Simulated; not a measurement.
# Geometry relaxation of SnBH$_{4}$ClO (part 1 of 2)

System: SnBH$_{4}$ClO.
Method: RHF/def2-SVPD.

The run did not end well.

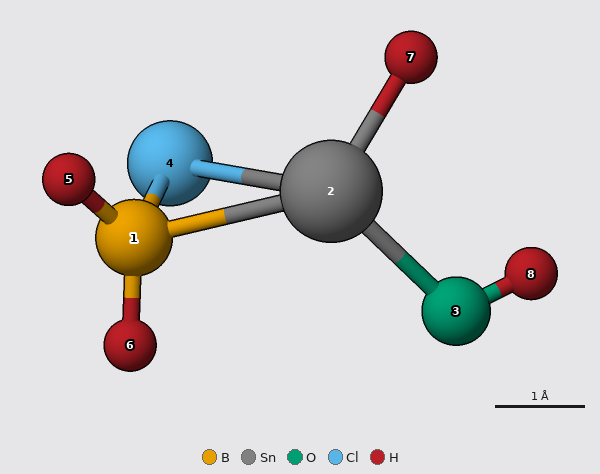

*The starting structure (ball-and-stick view, seen on its broad side; atoms are numbered from 1 in the order of the input). Sticks mark near contacts.*

Bond lengths as drawn: B–Cl 1.90 Å, B–H 1.21 Å, B–Sn 2.33 Å, Cl–Sn 2.84 Å, H–O 0.97 Å, H–Sn 1.76 Å and O–Sn 2.03 Å.

## Input
```yaml
crystal:
  periodic: [false, false, false]
  atoms:
    - { symbol: B, position_ang: [-0.944618, 1.194506, -0.592519] }
    - { symbol: Sn, position_ang: [0.849477, -0.019064, 0.268017] }
    - { symbol: O, position_ang: [0.425305, -1.358286, 1.728999] }
    - { symbol: Cl, position_ang: [-1.122336, -0.3011, -1.750212] }
    - { symbol: H, position_ang: [-0.52748, 2.185383, -1.146898] }
    - { symbol: H, position_ang: [-1.774787, 1.219862, 0.286923] }
    - { symbol: H, position_ang: [2.179704, -0.838479, -0.548789] }
    - { symbol: H, position_ang: [1.006935, -2.140022, 1.698777] }
basis:
  gaussian: { orbitals: def2-SVPD }
hamiltonian:
  xc: hf
output:
  forces: true
relax:
  f_tol: 0.003
  max_steps: 120
```

Machine: 1 thread of Arm Neoverse V1, 24 GiB of memory available, shared host.

Command:
```bash
dft run input.yaml --threads 1 --pin off --max-ram 2560MiB --backend cpu --events-out ev --progress --plain --runs-dir out
```

## The program's output
```
The last accepted step is kept in [file] (removed where the run ends without a failure and the disk answers)
Engine: dft, aarch64-unknown-linux-gnu
Functional definition: HF
  exchange = exact_x
  correlation = 0
1517 factors; integrals over basis functions are off by at most 3.3e-4 eV
mean field evaluation 1: about -21071.9933 eV, gradient 4.0e1 eV
mean field evaluation 2: about -21072.0716 eV, gradient 4.0e1 eV
mean field evaluation 4: about -21075.6904 eV, gradient 3.3e0 eV
mean field evaluation 8: about -21075.7491 eV, gradient 4.8e-4 eV
mean field -21075.74913502 eV, -774.5194950560 hartree, gradient 3.6e-5 eV, S^2 0.000000; 0 other end points of the search recorded, 0 dependent functions left out
the calculation of the forces begins
reference -21075.74913502 eV, -774.5194950560 hartree; 28, 28 occupied and 106, 106 virtual orbitals, 1517 factors
relax step   1: F+E_penalty+E_count = -21075.74913502 eV  Δ(F+E_penalty+E_count) = +0.000e0 eV  max|allowed force component| = 1.506e0 eV/Å  Δτ_max = 0.0000 Å  (35 SCF iters, accepted)
these checks for a lower state are left out or cut short: starts, cluster_reference, orbital_swaps, neighbouring_geometries, increment
1517 factors; integrals over basis functions are off by at most 3.1e-4 eV
mean field evaluation 16: about -21075.8260 eV, gradient 5.8e-3 eV
mean field -21075.82598436 eV, -774.5223192172 hartree, gradient 7.1e-5 eV, S^2 0.000000; 0 other end points of the search recorded, 0 dependent functions left out
the calculation of the forces begins
reference -21075.82598436 eV, -774.5223192172 hartree; 28, 28 occupied and 106, 106 virtual orbitals, 1517 factors
relax step   2: F+E_penalty+E_count = -21075.82598436 eV  Δ(F+E_penalty+E_count) = -7.685e-2 eV  max|allowed force component| = 5.548e-1 eV/Å  Δτ_max = 0.1319 Å  (35 SCF iters, accepted)
[... from here on the SCF iterations and repeated set-up lines of each step are left out, up to the last step ...]
relax step   3: F+E_penalty+E_count = -21075.86040047 eV  Δ(F+E_penalty+E_count) = -3.442e-2 eV  max|allowed force component| = 6.509e-1 eV/Å  Δτ_max = 0.0785 Å  (35 SCF iters, accepted)
relax step   4: F+E_penalty+E_count = -21075.85738211 eV  Δ(F+E_penalty+E_count) = +3.018e-3 eV  max|allowed force component| = 1.004e0 eV/Å  Δτ_max = 0.0878 Å  (34 SCF iters, rejected (line search))
relax step   5: F+E_penalty+E_count = -21075.87269798 eV  Δ(F+E_penalty+E_count) = -1.230e-2 eV  max|allowed force component| = 2.457e-1 eV/Å  Δτ_max = 0.0439 Å  (35 SCF iters, accepted)
relax step   6: F+E_penalty+E_count = -21075.86067672 eV  Δ(F+E_penalty+E_count) = +1.202e-2 eV  max|allowed force component| = 4.430e-1 eV/Å  Δτ_max = 0.1000 Å  (34 SCF iters, rejected (line search))
relax step   7: F+E_penalty+E_count = -21075.87746092 eV  Δ(F+E_penalty+E_count) = -4.763e-3 eV  max|allowed force component| = 4.455e-2 eV/Å  Δτ_max = 0.0500 Å  (35 SCF iters, accepted)
relax step   8: F+E_penalty+E_count = -21075.87825423 eV  Δ(F+E_penalty+E_count) = -7.933e-4 eV  max|allowed force component| = 3.949e-2 eV/Å  Δτ_max = 0.0191 Å  (37 SCF iters, accepted)
relax step   9: F+E_penalty+E_count = -21075.87907566 eV  Δ(F+E_penalty+E_count) = -8.214e-4 eV  max|allowed force component| = 5.841e-2 eV/Å  Δτ_max = 0.0476 Å  (35 SCF iters, accepted)
relax step  10: F+E_penalty+E_count = -21075.87976690 eV  Δ(F+E_penalty+E_count) = -6.912e-4 eV  max|allowed force component| = 6.516e-2 eV/Å  Δτ_max = 0.0203 Å  (37 SCF iters, accepted)
relax step  11: F+E_penalty+E_count = -21075.88059223 eV  Δ(F+E_penalty+E_count) = -8.253e-4 eV  max|allowed force component| = 3.080e-2 eV/Å  Δτ_max = 0.0150 Å  (37 SCF iters, accepted)
relax step  12: F+E_penalty+E_count = -21075.89025723 eV  Δ(F+E_penalty+E_count) = -9.665e-3 eV  max|allowed force component| = 3.129e-1 eV/Å  Δτ_max = 0.1206 Å  (34 SCF iters, accepted)
relax step  13: F+E_penalty+E_count = -21075.90734659 eV  Δ(F+E_penalty+E_count) = -1.709e-2 eV  max|allowed force component| = 1.112e0 eV/Å  Δτ_max = 0.1978 Å  (34 SCF iters, accepted)
relax step  14: F+E_penalty+E_count = -21075.93985637 eV  Δ(F+E_penalty+E_count) = -3.251e-2 eV  max|allowed force component| = 1.051e0 eV/Å  Δτ_max = 0.0623 Å  (37 SCF iters, accepted)
relax step  15: F+E_penalty+E_count = -21076.00913295 eV  Δ(F+E_penalty+E_count) = -6.928e-2 eV  max|allowed force component| = 2.220e-1 eV/Å  Δτ_max = 0.2000 Å  (35 SCF iters, accepted)
relax step  16: F+E_penalty+E_count = -21076.01554036 eV  Δ(F+E_penalty+E_count) = -6.407e-3 eV  max|allowed force component| = 6.264e-1 eV/Å  Δτ_max = 0.1951 Å  (35 SCF iters, accepted)
relax step  17: F+E_penalty+E_count = -21076.02465390 eV  Δ(F+E_penalty+E_count) = -9.114e-3 eV  max|allowed force component| = 8.583e-1 eV/Å  Δτ_max = 0.0819 Å  (37 SCF iters, accepted)
relax step  18: F+E_penalty+E_count = -21076.05467831 eV  Δ(F+E_penalty+E_count) = -3.002e-2 eV  max|allowed force component| = 2.238e-1 eV/Å  Δτ_max = 0.2000 Å  (34 SCF iters, accepted)
relax step  19: F+E_penalty+E_count = -21076.06460931 eV  Δ(F+E_penalty+E_count) = -9.931e-3 eV  max|allowed force component| = 6.746e-2 eV/Å  Δτ_max = 0.1841 Å  (35 SCF iters, accepted)
relax step  20: F+E_penalty+E_count = -21076.06279507 eV  Δ(F+E_penalty+E_count) = +1.814e-3 eV  max|allowed force component| = 2.387e-1 eV/Å  Δτ_max = 0.1966 Å  (36 SCF iters, rejected (line search))
relax step  21: F+E_penalty+E_count = -21076.06346383 eV  Δ(F+E_penalty+E_count) = +1.145e-3 eV  max|allowed force component| = 1.314e-1 eV/Å  Δτ_max = 0.0841 Å  (35 SCF iters, rejected (line search))
relax step  22: F+E_penalty+E_count = -21076.06602168 eV  Δ(F+E_penalty+E_count) = -1.412e-3 eV  max|allowed force component| = 1.668e-2 eV/Å  Δτ_max = 0.0402 Å  (36 SCF iters, accepted)
relax step  23: F+E_penalty+E_count = -21076.06616239 eV  Δ(F+E_penalty+E_count) = -1.407e-4 eV  max|allowed force component| = 1.307e-1 eV/Å  Δτ_max = 0.0976 Å  (35 SCF iters, accepted)
relax step  24: F+E_penalty+E_count = -21076.06656523 eV  Δ(F+E_penalty+E_count) = -4.028e-4 eV  max|allowed force component| = 2.694e-1 eV/Å  Δτ_max = 0.0807 Å  (35 SCF iters, accepted)
relax step  25: F+E_penalty+E_count = -21076.07133845 eV  Δ(F+E_penalty+E_count) = -4.773e-3 eV  max|allowed force component| = 1.315e-1 eV/Å  Δτ_max = 0.0859 Å  (37 SCF iters, accepted)
relax step  26: F+E_penalty+E_count = -21076.07345640 eV  Δ(F+E_penalty+E_count) = -2.118e-3 eV  max|allowed force component| = 7.855e-2 eV/Å  Δτ_max = 0.0671 Å  (35 SCF iters, accepted)
relax step  27: F+E_penalty+E_count = -21076.07428786 eV  Δ(F+E_penalty+E_count) = -8.315e-4 eV  max|allowed force component| = 1.472e-1 eV/Å  Δτ_max = 0.0709 Å  (37 SCF iters, accepted)
relax step  28: F+E_penalty+E_count = -21076.07546976 eV  Δ(F+E_penalty+E_count) = -1.182e-3 eV  max|allowed force component| = 1.602e-1 eV/Å  Δτ_max = 0.0659 Å  (37 SCF iters, accepted)
relax step  29: F+E_penalty+E_count = -21076.07496366 eV  Δ(F+E_penalty+E_count) = +5.061e-4 eV  max|allowed force component| = 1.992e-1 eV/Å  Δτ_max = 0.1020 Å  (35 SCF iters, rejected (line search))
relax step  30: F+E_penalty+E_count = -21076.07682179 eV  Δ(F+E_penalty+E_count) = -1.352e-3 eV  max|allowed force component| = 1.075e-1 eV/Å  Δτ_max = 0.0506 Å  (36 SCF iters, accepted)
relax step  31: F+E_penalty+E_count = -21076.07824060 eV  Δ(F+E_penalty+E_count) = -1.419e-3 eV  max|allowed force component| = 1.166e-1 eV/Å  Δτ_max = 0.0753 Å  (37 SCF iters, accepted)
relax step  32: F+E_penalty+E_count = -21076.08074157 eV  Δ(F+E_penalty+E_count) = -2.501e-3 eV  max|allowed force component| = 1.093e-2 eV/Å  Δτ_max = 0.0621 Å  (36 SCF iters, accepted)
relax step  33: F+E_penalty+E_count = -21076.07794766 eV  Δ(F+E_penalty+E_count) = +2.794e-3 eV  max|allowed force component| = 4.442e-1 eV/Å  Δτ_max = 0.1957 Å  (33 SCF iters, rejected (line search))
relax step  34: F+E_penalty+E_count = -21076.08188454 eV  Δ(F+E_penalty+E_count) = -1.143e-3 eV  max|allowed force component| = 1.097e-1 eV/Å  Δτ_max = 0.0954 Å  (36 SCF iters, accepted)
relax step  35: F+E_penalty+E_count = -21076.07277181 eV  Δ(F+E_penalty+E_count) = +9.113e-3 eV  max|allowed force component| = 5.250e-1 eV/Å  Δτ_max = 0.0978 Å  (36 SCF iters, rejected (line search))
relax step  36: F+E_penalty+E_count = -21076.08298405 eV  Δ(F+E_penalty+E_count) = -1.100e-3 eV  max|allowed force component| = 5.485e-2 eV/Å  Δτ_max = 0.0489 Å  (37 SCF iters, accepted)
relax step  37: F+E_penalty+E_count = -21076.08407688 eV  Δ(F+E_penalty+E_count) = -1.093e-3 eV  max|allowed force component| = 1.000e-1 eV/Å  Δτ_max = 0.0490 Å  (36 SCF iters, accepted)
relax step  38: F+E_penalty+E_count = -21076.08543720 eV  Δ(F+E_penalty+E_count) = -1.360e-3 eV  max|allowed force component| = 1.486e-1 eV/Å  Δτ_max = 0.0732 Å  (36 SCF iters, accepted)
relax step  39: F+E_penalty+E_count = -21076.08661233 eV  Δ(F+E_penalty+E_count) = -1.175e-3 eV  max|allowed force component| = 2.041e-1 eV/Å  Δτ_max = 0.1099 Å  (36 SCF iters, accepted)
relax step  40: F+E_penalty+E_count = -21076.08733480 eV  Δ(F+E_penalty+E_count) = -7.225e-4 eV  max|allowed force component| = 1.713e-1 eV/Å  Δτ_max = 0.0451 Å  (36 SCF iters, accepted)
relax step  41: F+E_penalty+E_count = -21076.08758476 eV  Δ(F+E_penalty+E_count) = -2.500e-4 eV  max|allowed force component| = 1.820e-1 eV/Å  Δτ_max = 0.1451 Å  (36 SCF iters, accepted)
relax step  42: F+E_penalty+E_count = -21076.08673259 eV  Δ(F+E_penalty+E_count) = +8.522e-4 eV  max|allowed force component| = 1.994e-1 eV/Å  Δτ_max = 0.0275 Å  (37 SCF iters, rejected (line search))
relax step  43: F+E_penalty+E_count = -21076.08950006 eV  Δ(F+E_penalty+E_count) = -1.915e-3 eV  max|allowed force component| = 8.790e-2 eV/Å  Δτ_max = 0.0134 Å  (38 SCF iters, accepted)
relax step  44: F+E_penalty+E_count = -21076.09266218 eV  Δ(F+E_penalty+E_count) = -3.162e-3 eV  max|allowed force component| = 2.004e-2 eV/Å  Δτ_max = 0.1000 Å  (36 SCF iters, accepted)
relax step  45: F+E_penalty+E_count = -21076.09261231 eV  Δ(F+E_penalty+E_count) = +4.987e-5 eV  max|allowed force component| = 3.123e-1 eV/Å  Δτ_max = 0.1463 Å  (33 SCF iters, rejected (line search))
relax step  46: F+E_penalty+E_count = -21076.09469342 eV  Δ(F+E_penalty+E_count) = -2.031e-3 eV  max|allowed force component| = 6.746e-2 eV/Å  Δτ_max = 0.0713 Å  (36 SCF iters, accepted)
relax step  47: F+E_penalty+E_count = -21076.09661056 eV  Δ(F+E_penalty+E_count) = -1.917e-3 eV  max|allowed force component| = 6.099e-2 eV/Å  Δτ_max = 0.0749 Å  (35 SCF iters, accepted)
relax step  48: F+E_penalty+E_count = -21076.09791601 eV  Δ(F+E_penalty+E_count) = -1.305e-3 eV  max|allowed force component| = 1.718e-1 eV/Å  Δτ_max = 0.1088 Å  (35 SCF iters, accepted)
relax step  49: F+E_penalty+E_count = -21076.04137538 eV  Δ(F+E_penalty+E_count) = +5.654e-2 eV  max|allowed force component| = 1.091e0 eV/Å  Δτ_max = 0.1683 Å  (33 SCF iters, rejected (line search))
relax step  50: F+E_penalty+E_count = -21076.10315283 eV  Δ(F+E_penalty+E_count) = -5.237e-3 eV  max|allowed force component| = 5.005e-2 eV/Å  Δτ_max = 0.0841 Å  (35 SCF iters, accepted)
relax step  51: F+E_penalty+E_count = -21076.10602871 eV  Δ(F+E_penalty+E_count) = -2.876e-3 eV  max|allowed force component| = 2.795e-2 eV/Å  Δτ_max = 0.0810 Å  (35 SCF iters, accepted)
relax step  52: F+E_penalty+E_count = -21076.10889903 eV  Δ(F+E_penalty+E_count) = -2.870e-3 eV  max|allowed force component| = 1.487e-1 eV/Å  Δτ_max = 0.1230 Å  (34 SCF iters, accepted)
relax step  53: F+E_penalty+E_count = -21076.10712286 eV  Δ(F+E_penalty+E_count) = +1.776e-3 eV  max|allowed force component| = 4.208e-1 eV/Å  Δτ_max = 0.1483 Å  (34 SCF iters, rejected (line search))
relax step  54: F+E_penalty+E_count = -21076.11229636 eV  Δ(F+E_penalty+E_count) = -3.397e-3 eV  max|allowed force component| = 7.808e-2 eV/Å  Δτ_max = 0.0741 Å  (35 SCF iters, accepted)
relax step  55: F+E_penalty+E_count = -21076.11498017 eV  Δ(F+E_penalty+E_count) = -2.684e-3 eV  max|allowed force component| = 7.126e-2 eV/Å  Δτ_max = 0.0926 Å  (35 SCF iters, accepted)
relax step  56: F+E_penalty+E_count = -21076.07540795 eV  Δ(F+E_penalty+E_count) = +3.957e-2 eV  max|allowed force component| = 1.007e0 eV/Å  Δτ_max = 0.1394 Å  (36 SCF iters, rejected (line search))
relax step  57: F+E_penalty+E_count = -21076.11682673 eV  Δ(F+E_penalty+E_count) = -1.847e-3 eV  max|allowed force component| = 7.221e-2 eV/Å  Δτ_max = 0.0697 Å  (37 SCF iters, accepted)
relax step  58: F+E_penalty+E_count = -21076.11826959 eV  Δ(F+E_penalty+E_count) = -1.443e-3 eV  max|allowed force component| = 1.106e-1 eV/Å  Δτ_max = 0.0695 Å  (36 SCF iters, accepted)
relax step  59: F+E_penalty+E_count = -21076.11928398 eV  Δ(F+E_penalty+E_count) = -1.014e-3 eV  max|allowed force component| = 2.029e-1 eV/Å  Δτ_max = 0.0981 Å  (35 SCF iters, accepted)
relax step  60: F+E_penalty+E_count = -21076.12038701 eV  Δ(F+E_penalty+E_count) = -1.103e-3 eV  max|allowed force component| = 1.426e-1 eV/Å  Δτ_max = 0.0342 Å  (36 SCF iters, accepted)
relax step  61: F+E_penalty+E_count = -21076.12306736 eV  Δ(F+E_penalty+E_count) = -2.680e-3 eV  max|allowed force component| = 1.257e-1 eV/Å  Δτ_max = 0.0585 Å  (37 SCF iters, accepted)
relax step  62: F+E_penalty+E_count = -21076.11660163 eV  Δ(F+E_penalty+E_count) = +6.466e-3 eV  max|allowed force component| = 3.300e-1 eV/Å  Δτ_max = 0.1243 Å  (35 SCF iters, rejected (line search))
relax step  63: F+E_penalty+E_count = -21076.12504056 eV  Δ(F+E_penalty+E_count) = -1.973e-3 eV  max|allowed force component| = 7.917e-2 eV/Å  Δτ_max = 0.0621 Å  (36 SCF iters, accepted)
relax step  64: F+E_penalty+E_count = -21076.12741615 eV  Δ(F+E_penalty+E_count) = -2.376e-3 eV  max|allowed force component| = 6.482e-2 eV/Å  Δτ_max = 0.0952 Å  (35 SCF iters, accepted)
these checks for a lower state are left out or cut short: starts, cluster_reference, orbital_swaps, neighbouring_geometries, increment
1517 factors; integrals over basis functions are off by at most 4.4e-4 eV
mean field -21076.12850218 eV, -774.5334365422 hartree, gradient 7.2e-5 eV, S^2 0.000000; 0 other end points of the search recorded, 0 dependent functions left out
the calculation of the forces begins
reference -21076.12850218 eV, -774.5334365422 hartree; 28, 28 occupied and 106, 106 virtual orbitals, 1517 factors
relax step  65: F+E_penalty+E_count = -21076.12850218 eV  Δ(F+E_penalty+E_count) = -1.086e-3 eV  max|allowed force component| = 1.919e-1 eV/Å  Δτ_max = 0.1463 Å  (35 SCF iters, accepted)
```

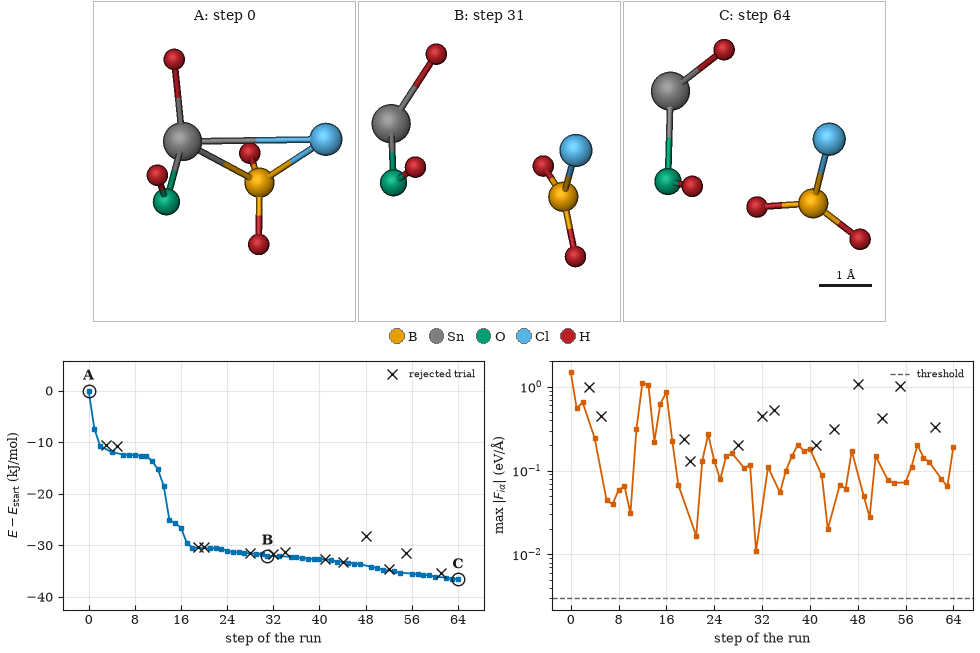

*Frames of the relaxation (ball-and-stick view, seen at an oblique angle) above the curves, on which the letters mark them (the first geometry is step 0 here and step 1 in the log).*

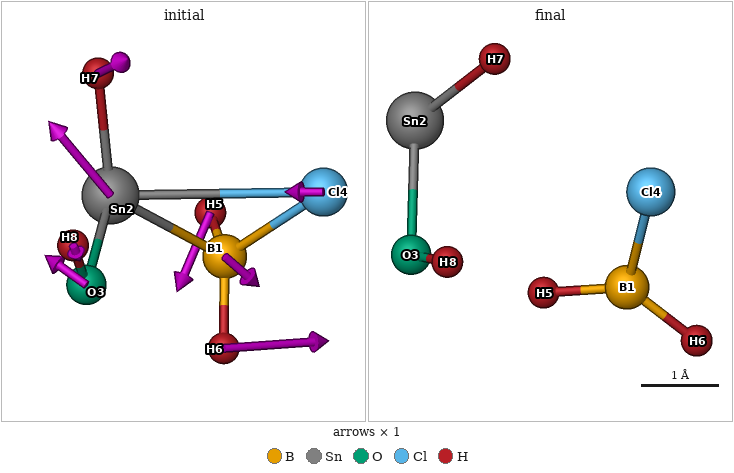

*Before (left) and after (right) the relaxation, at one scale (ball-and-stick view, seen at an oblique angle). The pink arrows give the displacements, at true length.*

The run was cut off at its time limit before the relaxation converged, so the last structure is only a point on the way. After 64 geometry steps the energy has fallen by 36.6 kJ/mol. Largest force component: 1.5 eV/Å at the start, 0.19 eV/Å at the end. The line search rejected the trial steps at points 3, 5, 19, 20, 28, 32, 34, 41 and more (counted from 0) and went back. The largest move after the best rigid fit is that of H6, 1.57 Å. Largest moves by element: H 1.57 Å, Sn 1.36 Å, O 0.71 Å, B 0.69 Å, Cl 0.55 Å. Among the contacts that change: B1–Sn2 2.331 → 4.256 Å, Sn2–Cl4 2.836 → 3.426 Å, B1–Cl4 1.900 → 1.779 Å, O3–H8 0.975 → 0.945 Å. Bonds break: B1–Sn2 (2.33 → 4.26 Å). Among the angles that change: Sn2–O3–H8 112.5° → 119.2°, O3–Sn2–H7 100.6° → 95.1°, Cl4–B1–H5 113.4° → 118.6°. (Atoms are counted from 1 in the order of the input.)

Timing: the run behind this (8 atoms in its input) was stopped at its time limit after 5.8 min of wall time on one thread of Arm Neoverse V1. The machine was shared, and the program was a development build.
